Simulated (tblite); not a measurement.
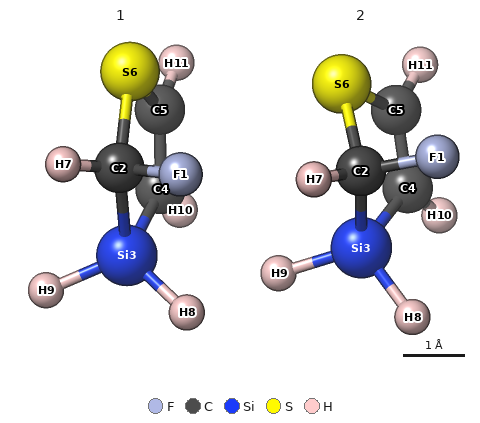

Two geometries of C$_{3}$H$_{5}$FSSi, drawn at one scale. One is the start of a relaxation, the other its converged end. A ball-and-stick model, seen from a free direction.

Computed with GFN2-xTB geometry optimisation, gas phase in tblite. 

### Which geometry has the lower energy?

Structure 1 is the relaxed one. The atom that moves furthest after the best rigid fit is S6 (0.52 Å). Largest moves by element: S 0.52 Å, F 0.51 Å, H 0.42 Å, Si 0.16 Å, C 0.15 Å. Near-neighbour distances that change, for instance: Si3–S6 2.738 → 3.063 Å, C2–Si3 1.866 → 1.940 Å, Si3–C4 1.831 → 1.867 Å, C5–H11 1.105 → 1.079 Å. Among the angles between lasting bonds that change: Si3–C2–S6 95.3° → 108.8°, S6–C5–H11 123.1° → 113.0°, F1–C2–H7 115.4° → 106.0°. Among other motions, torsion angles change about C2–Si3 by about 25°, C2–S6 by about 25°. After 47 geometry steps the energy has fallen by 0.575 eV.

Run time: the GFN2-xTB geometry optimisation behind this (11 atoms in its input) took 0.47 s of wall time on one thread of Arm Neoverse N1, with a peak memory of 0.18 GiB. The host was shared, so the time is rough.
